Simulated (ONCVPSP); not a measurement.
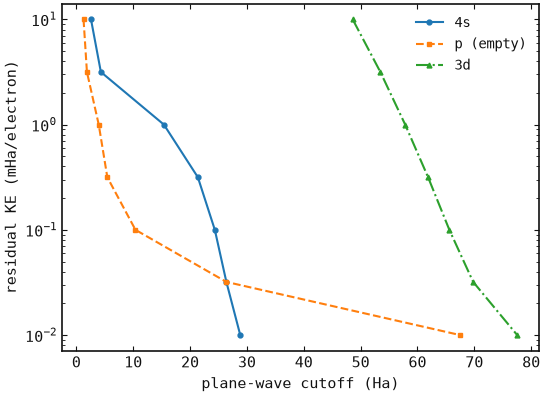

Residual kinetic energy of the pseudo-waves (the first of each channel, and further valence shells) beyond the plane-wave cutoff, as the generator prints it.

```json
{
  "Element": "copper (Cu)",
  "Generator": "ONCVPSP 4.0.1",
  "Type": "optimised norm-conserving Vanderbilt (ONCV)",
  "Functional": "LDA (Perdew-Wang 92)",
  "Relativity": "scalar-relativistic",
  "Frozen core": "[Ar]",
  "Valence charge": "11",
  "Reference configuration": "3d10 4s1",
  "Partial waves": "4s: rc 2.15 bohr, ncon 4, nbas 7, qcut 2.4 1/bohr, 2 projectors, debl 3.4 Ha; p scattering state at 0.11 Ha: rc 1.80 bohr, ncon 3, nbas 8, qcut 5.1 1/bohr, 3 projectors, debl 0.4 Ha; 3d: rc 1.50 bohr, ncon 5, nbas 9, qcut 12.7 1/bohr, 2 projectors, debl 0.5 Ha",
  "Local potential": "polynomial inside 1.10 bohr (lpopt 5, dvloc0 1 Ha)",
  "Core correction": "Teter function, fcfact 4.75, rcfact 1.05"
}
```

**Which cutoffs does the potential need for its occupied states?**

58 Ha for 1 mHa and 66 Ha for 0.1 mHa per electron. The first is set by 3d.

**Which wave is the hardest at 1 mHa per electron, and which settings govern it?**

3d, with rc = 1.50 bohr and qcut = 12.7 1/bohr. The optimisation minimises, but can't always remove, the kinetic energy above qcut²/2 = 80.6 Ha, and a larger rc would as a rule soften the wave at some cost in transferability.

**Read the cutoffs for an error of 1 mHa per electron.**

3d: 58 Ha; 4s: 15 Ha; p (empty): 3.9 Ha.

The potential isn't sound: its ghost test gives GHOST(-) flagged for p at -72.6 eV; GHOST(+) flagged for s at 57.5 eV.

Cost: the ONCVPSP run behind this took 4.7 s (wall time) on one thread (processor not recorded).
